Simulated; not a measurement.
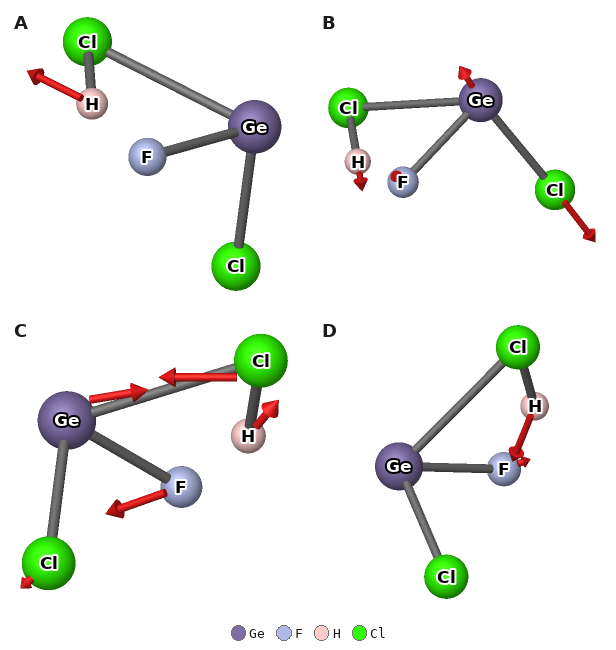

4 normal modes of one molecule or complex, as arrows. Harmonic vibrations computed with RKS PBE0-D4/def2-TZVP at a stationary point of the same level. It is a saddle point of order 1.

> Match the panels to the wavenumbers 500i cm⁻¹, 238 cm⁻¹, 403 cm⁻¹, 751 cm⁻¹.

A: 751 cm⁻¹
B: 403 cm⁻¹
C: 238 cm⁻¹
D: 500i cm⁻¹

Run time: the PBE0-D4/def2-TZVP vibrational analysis behind this (5 atoms in its input) took 47 s of wall time on 4 threads (processor not recorded). The program was a development build.
